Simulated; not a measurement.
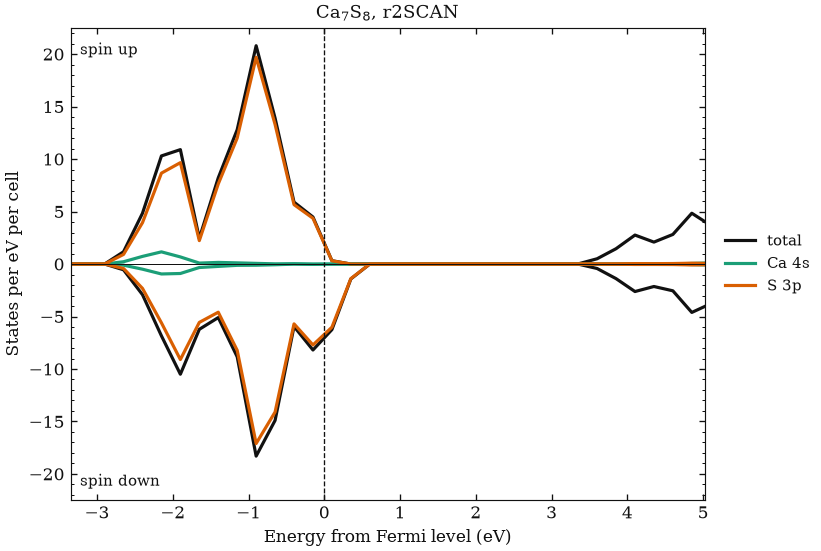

Density of states. Energies are counted from the Fermi level. The partial curves are projected on Löwdin-orthogonalised atomic shells; they sum to less than the total at higher energies, where shells without a projector contribute. Spin-down states are drawn negative.

Calculation on Ca₇S₈ (defect cell), 15 atoms in the cell.

Method: DFT with r2SCAN, PAW plane waves, spin-polarised, 4×4×4 k mesh, 500 eV cutoff, Fermi-Dirac smearing of 0.051 eV.

> What is the density of states at the Fermi level?

It is a metal. The density of states at the Fermi level isn't well fixed here: it changes fast, and within 0.3 eV it runs from 2.4 to 13 per eV and cell.

> Is the cell magnetic? Give the net moment.

The two spin channels differ: the cell has a net moment of 1.7 μB, with spin up in the majority.

Run time: the run behind this (15 atoms in its input) took 97 s of wall time on 2 threads (processor not recorded). The program was a development build.
